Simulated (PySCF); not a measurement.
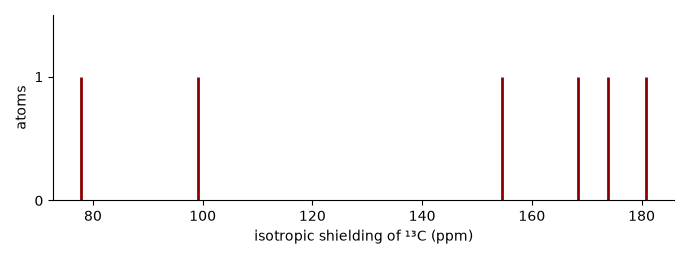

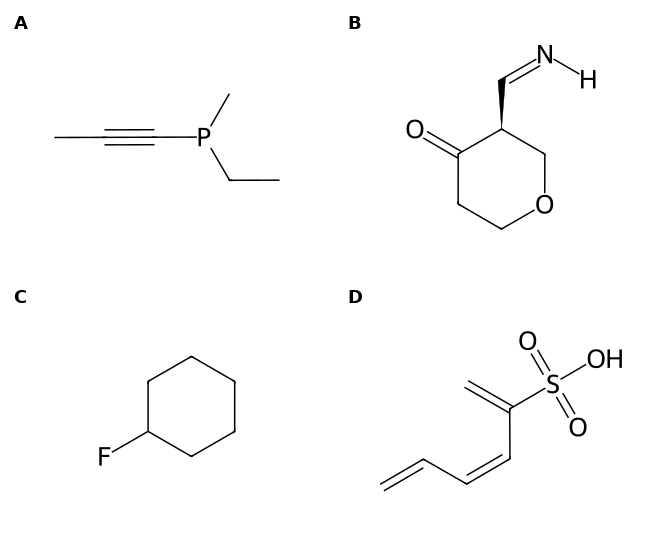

The sticks are computed shieldings of one of the molecules, for one fixed geometry (GFN2-xTB) with near-equal lines merged to their mean. Low shielding means a high chemical shift. Method: GIAO PBE0/pcSseg-1 NMR shielding, non-relativistic, gas phase (PySCF 2.14.0).

Match the spectrum to a structure.

A, `CC#CP(C)CC`. Its 6 C atoms give lines at 77.9, 99.2, 154.6, 168.4, 173.8, 180.8 ppm.

The geometry is semi-empirical. Around P such bond lengths and angles can be off by a tenth of an ångström or more and by several degrees, and values that hang on the shape move with them.

Timing: 4 timed runs behind this (PBE0/pcSseg-1 NMR shielding; inputs of 18 atoms) took 42 to 82 s of wall time each, on one thread of Arm Neoverse N1. The hosts were shared with other jobs, which can slow a run.
